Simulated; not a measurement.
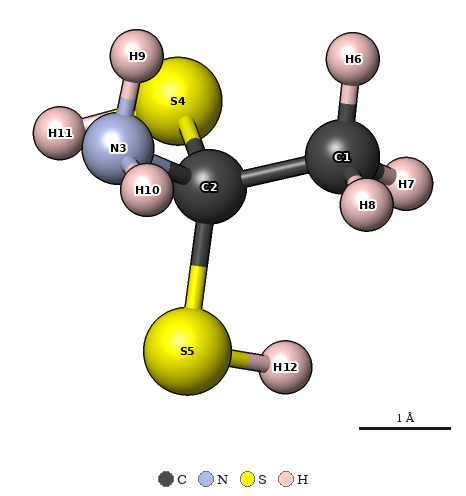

Figure 1. The starting structure (ball-and-stick view, seen at an oblique angle; atoms are numbered from 1 in the order of the input).

**Molecular dynamics of C$_{2}$H$_{7}$NS$_{2}$ (part 1 of 3)**

System: C$_{2}$H$_{7}$NS$_{2}$.
Method: UKS PBE0-D4/STO-3G.

It belongs to a series of runs on one base structure; here: dynamics from the start. Figures and captions count atoms from 1; the log counts them from 0 in places.

Output:
```
Engine: dft, aarch64-unknown-linux-gnu
Functional definition: PBE0
  parameter a = 0.25
  parameter kappa = 0.804
  parameter beta = 0.06672455060314922
  exchange = (1 - a)*pbe_x(kappa = kappa, mu = beta*pi^2/3) + a*exact_x
  correlation = pbe_c(beta = beta)
561 factors; integrals over basis functions are off by at most 1.1e-5 eV
mean field evaluation 1: about -25050.7865 eV, gradient 1.4e1 eV
mean field evaluation 2: about -25050.3823 eV, gradient 1.7e1 eV
mean field evaluation 4: about -25051.9907 eV, gradient 4.4e-1 eV
mean field evaluation 8: about -25051.9744 eV, gradient 1.6e-3 eV
mean field -25051.97440690 eV, -920.6430786154 hartree, gradient 1.4e-5 eV, S^2 0.000000; 0 other end points of the search recorded, 0 dependent functions left out
the calculation of the forces begins
reference -25051.97442423 eV, -920.6430792523 hartree; 29, 29 occupied and 11, 11 virtual orbitals, 561 factors
md step     0: t =     0.00 fs  T =   300.0 K (target 300.0 K)  F+E_penalty+E_count = -25052.24742331 eV  E_kin = 0.387780 eV  conserved = -25051.85964331 eV  (23 SCF iters)
these checks for a lower state are left out or cut short: starts, cluster_reference, orbital_swaps, neighbouring_geometries, increment
561 factors; integrals over basis functions are off by at most 1.1e-5 eV
mean field evaluation 16: about -25051.9721 eV, gradient 3.4e-4 eV
mean field -25051.97208049 eV, -920.6429931214 hartree, gradient 2.0e-5 eV, S^2 0.000000; 0 other end points of the search recorded, 0 dependent functions left out
the calculation of the forces begins
reference -25051.97209783 eV, -920.6429937588 hartree; 29, 29 occupied and 11, 11 virtual orbitals, 561 factors
md step     1: t =     0.25 fs  T =   298.1 K (target 300.0 K)  F+E_penalty+E_count = -25052.24500146 eV  E_kin = 0.385373 eV  conserved = -25051.85962894 eV  (21 SCF iters)
[... from here on the SCF iterations and repeated set-up lines of each step are left out, up to the last step ...]
md step     2: t =     0.50 fs  T =   292.8 K (target 300.0 K)  F+E_penalty+E_count = -25052.23807884 eV  E_kin = 0.378483 eV  conserved = -25051.85959633 eV  (21 SCF iters)
md step     3: t =     0.75 fs  T =   284.4 K (target 300.0 K)  F+E_penalty+E_count = -25052.22715641 eV  E_kin = 0.367608 eV  conserved = -25051.85954856 eV  (21 SCF iters)
md step     4: t =     1.00 fs  T =   273.5 K (target 300.0 K)  F+E_penalty+E_count = -25052.21297651 eV  E_kin = 0.353487 eV  conserved = -25051.85949003 eV  (21 SCF iters)
md step     5: t =     1.25 fs  T =   260.7 K (target 300.0 K)  F+E_penalty+E_count = -25052.19645425 eV  E_kin = 0.337029 eV  conserved = -25051.85942570 eV  (21 SCF iters)
md step     6: t =     1.50 fs  T =   247.0 K (target 300.0 K)  F+E_penalty+E_count = -25052.17859582 eV  E_kin = 0.319234 eV  conserved = -25051.85936177 eV  (21 SCF iters)
md step     7: t =     1.75 fs  T =   232.9 K (target 300.0 K)  F+E_penalty+E_count = -25052.16040794 eV  E_kin = 0.301105 eV  conserved = -25051.85930373 eV  (21 SCF iters)
md step     8: t =     2.00 fs  T =   219.4 K (target 300.0 K)  F+E_penalty+E_count = -25052.14281144 eV  E_kin = 0.283557 eV  conserved = -25051.85925549 eV  (21 SCF iters)
md step     9: t =     2.25 fs  T =   206.8 K (target 300.0 K)  F+E_penalty+E_count = -25052.12656921 eV  E_kin = 0.267349 eV  conserved = -25051.85922089 eV  (21 SCF iters)
md step    10: t =     2.50 fs  T =   195.8 K (target 300.0 K)  F+E_penalty+E_count = -25052.11223024 eV  E_kin = 0.253030 eV  conserved = -25051.85920176 eV  (21 SCF iters)
md step    11: t =     2.75 fs  T =   186.4 K (target 300.0 K)  F+E_penalty+E_count = -25052.10010059 eV  E_kin = 0.240904 eV  conserved = -25051.85919842 eV  (21 SCF iters)
md step    12: t =     3.00 fs  T =   178.7 K (target 300.0 K)  F+E_penalty+E_count = -25052.09023950 eV  E_kin = 0.231033 eV  conserved = -25051.85920910 eV  (21 SCF iters)
md step    13: t =     3.25 fs  T =   172.7 K (target 300.0 K)  F+E_penalty+E_count = -25052.08248153 eV  E_kin = 0.223254 eV  conserved = -25051.85923087 eV  (21 SCF iters)
md step    14: t =     3.50 fs  T =   168.1 K (target 300.0 K)  F+E_penalty+E_count = -25052.07647897 eV  E_kin = 0.217222 eV  conserved = -25051.85926100 eV  (21 SCF iters)
md step    15: t =     3.75 fs  T =   164.4 K (target 300.0 K)  F+E_penalty+E_count = -25052.07175474 eV  E_kin = 0.212465 eV  conserved = -25051.85929522 eV  (22 SCF iters)
md step    16: t =     4.00 fs  T =   161.3 K (target 300.0 K)  F+E_penalty+E_count = -25052.06776522 eV  E_kin = 0.208442 eV  conserved = -25051.85932973 eV  (22 SCF iters)
md step    17: t =     4.25 fs  T =   158.3 K (target 300.0 K)  F+E_penalty+E_count = -25052.06396037 eV  E_kin = 0.204607 eV  conserved = -25051.85936114 eV  (21 SCF iters)
md step    18: t =     4.50 fs  T =   155.1 K (target 300.0 K)  F+E_penalty+E_count = -25052.05983814 eV  E_kin = 0.200461 eV  conserved = -25051.85938664 eV  (21 SCF iters)
md step    19: t =     4.75 fs  T =   151.3 K (target 300.0 K)  F+E_penalty+E_count = -25052.05498907 eV  E_kin = 0.195595 eV  conserved = -25051.85940452 eV  (21 SCF iters)
md step    20: t =     5.00 fs  T =   146.8 K (target 300.0 K)  F+E_penalty+E_count = -25052.04912778 eV  E_kin = 0.189726 eV  conserved = -25051.85941331 eV  (21 SCF iters)
md step    21: t =     5.25 fs  T =   141.4 K (target 300.0 K)  F+E_penalty+E_count = -25052.04211272 eV  E_kin = 0.182715 eV  conserved = -25051.85941169 eV  (24 SCF iters)
md step    22: t =     5.50 fs  T =   135.1 K (target 300.0 K)  F+E_penalty+E_count = -25052.03395731 eV  E_kin = 0.174571 eV  conserved = -25051.85940181 eV  (21 SCF iters)
md step    23: t =     5.75 fs  T =   128.0 K (target 300.0 K)  F+E_penalty+E_count = -25052.02482114 eV  E_kin = 0.165455 eV  conserved = -25051.85938348 eV  (22 SCF iters)
md step    24: t =     6.00 fs  T =   120.4 K (target 300.0 K)  F+E_penalty+E_count = -25052.01500112 eV  E_kin = 0.155662 eV  conserved = -25051.85935803 eV  (21 SCF iters)
md step    25: t =     6.25 fs  T =   112.6 K (target 300.0 K)  F+E_penalty+E_count = -25052.00490895 eV  E_kin = 0.145602 eV  conserved = -25051.85932723 eV  (22 SCF iters)
md step    26: t =     6.50 fs  T =   105.0 K (target 300.0 K)  F+E_penalty+E_count = -25051.99504180 eV  E_kin = 0.135771 eV  conserved = -25051.85929332 eV  (21 SCF iters)
md step    27: t =     6.75 fs  T =    98.0 K (target 300.0 K)  F+E_penalty+E_count = -25051.98594597 eV  E_kin = 0.126711 eV  conserved = -25051.85925885 eV  (22 SCF iters)
md step    28: t =     7.00 fs  T =    92.0 K (target 300.0 K)  F+E_penalty+E_count = -25051.97817476 eV  E_kin = 0.118974 eV  conserved = -25051.85922670 eV  (21 SCF iters)
md step    29: t =     7.25 fs  T =    87.5 K (target 300.0 K)  F+E_penalty+E_count = -25051.97224254 eV  E_kin = 0.113070 eV  conserved = -25051.85919987 eV  (21 SCF iters)
md step    30: t =     7.50 fs  T =    84.7 K (target 300.0 K)  F+E_penalty+E_count = -25051.96857741 eV  E_kin = 0.109426 eV  conserved = -25051.85918114 eV  (22 SCF iters)
md step    31: t =     7.75 fs  T =    83.8 K (target 300.0 K)  F+E_penalty+E_count = -25051.96747699 eV  E_kin = 0.108335 eV  conserved = -25051.85917285 eV  (22 SCF iters)
md step    32: t =     8.00 fs  T =    85.0 K (target 300.0 K)  F+E_penalty+E_count = -25051.96907155 eV  E_kin = 0.109928 eV  conserved = -25051.85917650 eV  (21 SCF iters)
md step    33: t =     8.25 fs  T =    88.3 K (target 300.0 K)  F+E_penalty+E_count = -25051.97329984 eV  E_kin = 0.114142 eV  conserved = -25051.85919285 eV  (21 SCF iters)
md step    34: t =     8.50 fs  T =    93.4 K (target 300.0 K)  F+E_penalty+E_count = -25051.97990078 eV  E_kin = 0.120717 eV  conserved = -25051.85922107 eV  (21 SCF iters)
md step    35: t =     8.75 fs  T =   100.0 K (target 300.0 K)  F+E_penalty+E_count = -25051.98842589 eV  E_kin = 0.129207 eV  conserved = -25051.85925912 eV  (22 SCF iters)
md step    36: t =     9.00 fs  T =   107.5 K (target 300.0 K)  F+E_penalty+E_count = -25051.99827159 eV  E_kin = 0.139011 eV  conserved = -25051.85930383 eV  (22 SCF iters)
md step    37: t =     9.25 fs  T =   115.6 K (target 300.0 K)  F+E_penalty+E_count = -25052.00872979 eV  E_kin = 0.149425 eV  conserved = -25051.85935111 eV  (22 SCF iters)
md step    38: t =     9.50 fs  T =   123.6 K (target 300.0 K)  F+E_penalty+E_count = -25052.01905213 eV  E_kin = 0.159706 eV  conserved = -25051.85939648 eV  (22 SCF iters)
md step    39: t =     9.75 fs  T =   130.9 K (target 300.0 K)  F+E_penalty+E_count = -25052.02852047 eV  E_kin = 0.169139 eV  conserved = -25051.85943561 eV  (21 SCF iters)
md step    40: t =    10.00 fs  T =   137.0 K (target 300.0 K)  F+E_penalty+E_count = -25052.03651525 eV  E_kin = 0.177109 eV  conserved = -25051.85946476 eV  (22 SCF iters)
md step    41: t =    10.25 fs  T =   141.7 K (target 300.0 K)  F+E_penalty+E_count = -25052.04257330 eV  E_kin = 0.183156 eV  conserved = -25051.85948134 eV  (22 SCF iters)
md step    42: t =    10.50 fs  T =   144.7 K (target 300.0 K)  F+E_penalty+E_count = -25052.04642787 eV  E_kin = 0.187012 eV  conserved = -25051.85948434 eV  (22 SCF iters)
md step    43: t =    10.75 fs  T =   145.9 K (target 300.0 K)  F+E_penalty+E_count = -25052.04802512 eV  E_kin = 0.188625 eV  conserved = -25051.85947393 eV  (21 SCF iters)
md step    44: t =    11.00 fs  T =   145.6 K (target 300.0 K)  F+E_penalty+E_count = -25052.04751802 eV  E_kin = 0.188145 eV  conserved = -25051.85945265 eV  (25 SCF iters)
md step    45: t =    11.25 fs  T =   143.8 K (target 300.0 K)  F+E_penalty+E_count = -25052.04523433 eV  E_kin = 0.185896 eV  conserved = -25051.85942343 eV  (22 SCF iters)
md step    46: t =    11.50 fs  T =   141.1 K (target 300.0 K)  F+E_penalty+E_count = -25052.04162932 eV  E_kin = 0.182330 eV  conserved = -25051.85938986 eV  (21 SCF iters)
md step    47: t =    11.75 fs  T =   137.7 K (target 300.0 K)  F+E_penalty+E_count = -25052.03722732 eV  E_kin = 0.177967 eV  conserved = -25051.85935597 eV  (21 SCF iters)
md step    48: t =    12.00 fs  T =   134.1 K (target 299.0 K)  F+E_penalty+E_count = -25052.03256018 eV  E_kin = 0.173336 eV  conserved = -25051.85932524 eV  (22 SCF iters)
md step    49: t =    12.25 fs  T =   130.7 K (target 297.0 K)  F+E_penalty+E_count = -25052.02811242 eV  E_kin = 0.168919 eV  conserved = -25051.85930034 eV  (22 SCF iters)
md step    50: t =    12.50 fs  T =   127.7 K (target 295.0 K)  F+E_penalty+E_count = -25052.02427857 eV  E_kin = 0.165108 eV  conserved = -25051.85928294 eV  (21 SCF iters)
md step    51: t =    12.75 fs  T =   125.5 K (target 293.0 K)  F+E_penalty+E_count = -25052.02133709 eV  E_kin = 0.162181 eV  conserved = -25051.85927350 eV  (21 SCF iters)
md step    52: t =    13.00 fs  T =   124.0 K (target 291.0 K)  F+E_penalty+E_count = -25052.01944230 eV  E_kin = 0.160294 eV  conserved = -25051.85927144 eV  (21 SCF iters)
md step    53: t =    13.25 fs  T =   123.4 K (target 289.0 K)  F+E_penalty+E_count = -25052.01863238 eV  E_kin = 0.159486 eV  conserved = -25051.85927541 eV  (22 SCF iters)
md step    54: t =    13.50 fs  T =   123.6 K (target 287.0 K)  F+E_penalty+E_count = -25052.01885010 eV  E_kin = 0.159701 eV  conserved = -25051.85928358 eV  (22 SCF iters)
md step    55: t =    13.75 fs  T =   124.4 K (target 285.0 K)  F+E_penalty+E_count = -25052.01997069 eV  E_kin = 0.160817 eV  conserved = -25051.85929404 eV  (21 SCF iters)
md step    56: t =    14.00 fs  T =   125.8 K (target 283.0 K)  F+E_penalty+E_count = -25052.02183175 eV  E_kin = 0.162673 eV  conserved = -25051.85930497 eV  (22 SCF iters)
md step    57: t =    14.25 fs  T =   127.7 K (target 281.0 K)  F+E_penalty+E_count = -25052.02426092 eV  E_kin = 0.165099 eV  conserved = -25051.85931515 eV  (22 SCF iters)
md step    58: t =    14.50 fs  T =   129.9 K (target 279.0 K)  F+E_penalty+E_count = -25052.02709674 eV  E_kin = 0.167932 eV  conserved = -25051.85932371 eV  (22 SCF iters)
md step    59: t =    14.75 fs  T =   132.3 K (target 277.0 K)  F+E_penalty+E_count = -25052.03020214 eV  E_kin = 0.171038 eV  conserved = -25051.85933027 eV  (22 SCF iters)
md step    60: t =    15.00 fs  T =   134.9 K (target 275.0 K)  F+E_penalty+E_count = -25052.03347004 eV  E_kin = 0.174308 eV  conserved = -25051.85933517 eV  (22 SCF iters)
md step    61: t =    15.25 fs  T =   137.4 K (target 273.0 K)  F+E_penalty+E_count = -25052.03682021 eV  E_kin = 0.177663 eV  conserved = -25051.85933782 eV  (21 SCF iters)
md step    62: t =    15.50 fs  T =   140.1 K (target 271.0 K)  F+E_penalty+E_count = -25052.04019674 eV  E_kin = 0.181044 eV  conserved = -25051.85934062 eV  (21 SCF iters)
md step    63: t =    15.75 fs  T =   142.7 K (target 269.0 K)  F+E_penalty+E_count = -25052.04355385 eV  E_kin = 0.184406 eV  conserved = -25051.85934339 eV  (22 SCF iters)
md step    64: t =    16.00 fs  T =   145.2 K (target 267.0 K)  F+E_penalty+E_count = -25052.04685024 eV  E_kin = 0.187708 eV  conserved = -25051.85934646 eV  (22 SCF iters)
md step    65: t =    16.25 fs  T =   147.7 K (target 265.0 K)  F+E_penalty+E_count = -25052.05004190 eV  E_kin = 0.190904 eV  conserved = -25051.85934995 eV  (22 SCF iters)
md step    66: t =    16.50 fs  T =   150.0 K (target 263.0 K)  F+E_penalty+E_count = -25052.05307917 eV  E_kin = 0.193946 eV  conserved = -25051.85935392 eV  (22 SCF iters)
md step    67: t =    16.75 fs  T =   152.2 K (target 261.0 K)  F+E_penalty+E_count = -25052.05590665 eV  E_kin = 0.196779 eV  conserved = -25051.85935754 eV  (22 SCF iters)
md step    68: t =    17.00 fs  T =   154.2 K (target 259.0 K)  F+E_penalty+E_count = -25052.05846966 eV  E_kin = 0.199347 eV  conserved = -25051.85936119 eV  (25 SCF iters)
md step    69: t =    17.25 fs  T =   156.0 K (target 257.0 K)  F+E_penalty+E_count = -25052.06071827 eV  E_kin = 0.201602 eV  conserved = -25051.85936395 eV  (21 SCF iters)
md step    70: t =    17.50 fs  T =   157.4 K (target 255.0 K)  F+E_penalty+E_count = -25052.06261630 eV  E_kin = 0.203508 eV  conserved = -25051.85936540 eV  (22 SCF iters)
md step    71: t =    17.75 fs  T =   158.6 K (target 253.0 K)  F+E_penalty+E_count = -25052.06414689 eV  E_kin = 0.205049 eV  conserved = -25051.85936532 eV  (22 SCF iters)
md step    72: t =    18.00 fs  T =   159.5 K (target 251.0 K)  F+E_penalty+E_count = -25052.06531566 eV  E_kin = 0.206229 eV  conserved = -25051.85936377 eV  (22 SCF iters)
md step    73: t =    18.25 fs  T =   160.2 K (target 249.0 K)  F+E_penalty+E_count = -25052.06614967 eV  E_kin = 0.207076 eV  conserved = -25051.85936111 eV  (22 SCF iters)
md step    74: t =    18.50 fs  T =   160.6 K (target 247.0 K)  F+E_penalty+E_count = -25052.06669215 eV  E_kin = 0.207631 eV  conserved = -25051.85935792 eV  (22 SCF iters)
md step    75: t =    18.75 fs  T =   160.9 K (target 245.0 K)  F+E_penalty+E_count = -25052.06699392 eV  E_kin = 0.207946 eV  conserved = -25051.85935487 eV  (22 SCF iters)
md step    76: t =    19.00 fs  T =   161.0 K (target 243.0 K)  F+E_penalty+E_count = -25052.06710292 eV  E_kin = 0.208068 eV  conserved = -25051.85935272 eV  (21 SCF iters)
md step    77: t =    19.25 fs  T =   160.9 K (target 241.0 K)  F+E_penalty+E_count = -25052.06705413 eV  E_kin = 0.208030 eV  conserved = -25051.85935186 eV  (21 SCF iters)
md step    78: t =    19.50 fs  T =   160.8 K (target 239.0 K)  F+E_penalty+E_count = -25052.06686241 eV  E_kin = 0.207849 eV  conserved = -25051.85935242 eV  (21 SCF iters)
md step    79: t =    19.75 fs  T =   160.5 K (target 237.0 K)  F+E_penalty+E_count = -25052.06651981 eV  E_kin = 0.207515 eV  conserved = -25051.85935433 eV  (21 SCF iters)
md step    80: t =    20.00 fs  T =   160.1 K (target 235.0 K)  F+E_penalty+E_count = -25052.06599740 eV  E_kin = 0.207000 eV  conserved = -25051.85935714 eV  (22 SCF iters)
md step    81: t =    20.25 fs  T =   159.6 K (target 233.0 K)  F+E_penalty+E_count = -25052.06525182 eV  E_kin = 0.206262 eV  conserved = -25051.85936024 eV  (21 SCF iters)
md step    82: t =    20.50 fs  T =   158.8 K (target 231.0 K)  F+E_penalty+E_count = -25052.06423423 eV  E_kin = 0.205253 eV  conserved = -25051.85936292 eV  (21 SCF iters)
md step    83: t =    20.75 fs  T =   157.8 K (target 229.0 K)  F+E_penalty+E_count = -25052.06290002 eV  E_kin = 0.203928 eV  conserved = -25051.85936485 eV  (21 SCF iters)
md step    84: t =    21.00 fs  T =   156.5 K (target 227.0 K)  F+E_penalty+E_count = -25052.06121568 eV  E_kin = 0.202253 eV  conserved = -25051.85936569 eV  (21 SCF iters)
md step    85: t =    21.25 fs  T =   154.9 K (target 225.0 K)  F+E_penalty+E_count = -25052.05916284 eV  E_kin = 0.200212 eV  conserved = -25051.85936543 eV  (21 SCF iters)
md step    86: t =    21.50 fs  T =   153.0 K (target 223.0 K)  F+E_penalty+E_count = -25052.05673822 eV  E_kin = 0.197799 eV  conserved = -25051.85936435 eV  (22 SCF iters)
md step    87: t =    21.75 fs  T =   150.9 K (target 221.0 K)  F+E_penalty+E_count = -25052.05395011 eV  E_kin = 0.195023 eV  conserved = -25051.85936278 eV  (22 SCF iters)
md step    88: t =    22.00 fs  T =   148.5 K (target 219.0 K)  F+E_penalty+E_count = -25052.05081379 eV  E_kin = 0.191899 eV  conserved = -25051.85936104 eV  (22 SCF iters)
md step    89: t =    22.25 fs  T =   145.8 K (target 217.0 K)  F+E_penalty+E_count = -25052.04734743 eV  E_kin = 0.188445 eV  conserved = -25051.85935910 eV  (21 SCF iters)
md step    90: t =    22.50 fs  T =   142.9 K (target 215.0 K)  F+E_penalty+E_count = -25052.04357130 eV  E_kin = 0.184682 eV  conserved = -25051.85935704 eV  (21 SCF iters)
md step    91: t =    22.75 fs  T =   139.7 K (target 213.0 K)  F+E_penalty+E_count = -25052.03950960 eV  E_kin = 0.180633 eV  conserved = -25051.85935440 eV  (21 SCF iters)
md step    92: t =    23.00 fs  T =   136.4 K (target 211.0 K)  F+E_penalty+E_count = -25052.03519709 eV  E_kin = 0.176334 eV  conserved = -25051.85935060 eV  (25 SCF iters)
```

Run time: the PBE0-D4/STO-3G dynamics run behind this (12 atoms in its input) took 13 min on one thread of Arm Neoverse V1. Command: `dft run input.yaml --threads 1 --pin off --max-ram 2048MiB --backend cpu --events-out ev --progress --plain --runs-dir out`. The host was shared with other jobs. The program was a development build.
